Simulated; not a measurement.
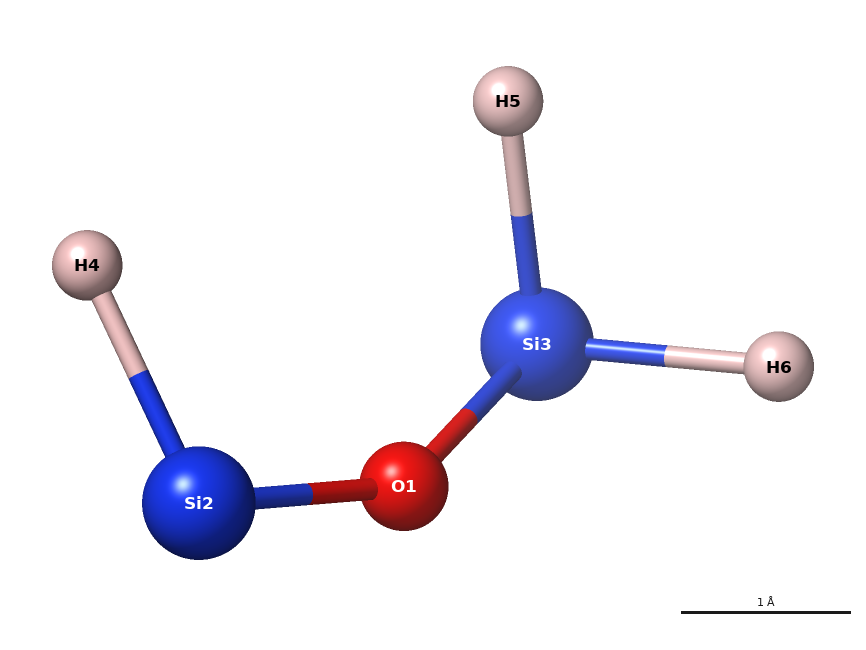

State: charge −1, singlet. The geometry was computed by an optimisation with PBE0-D4/def2-TZVPD. No frequency run is at hand to confirm it as a minimum.

### How are the neighbours of atom 2 arranged?

Si2 has 2 neighbours (O1 at 1.60, H4 at 1.57 Å); the arrangement is bent.

### How are the neighbours of atom 1 arranged?

O1 has 2 neighbours (Si2 at 1.60, Si3 at 1.76 Å); the arrangement is bent.

### What is the geometry at Si3?

Si3 has 3 neighbours (O1 at 1.76, H5 at 1.54, H6 at 1.54 Å); the arrangement is trigonal pyramidal.

Time and hardware: the PBE0-D4/def2-TZVPD run behind this (6 atoms in its input) took 9 s of wall time on 2 threads of AMD EPYC 9R45. The host was shared, so the time is rough. The program was a development build.
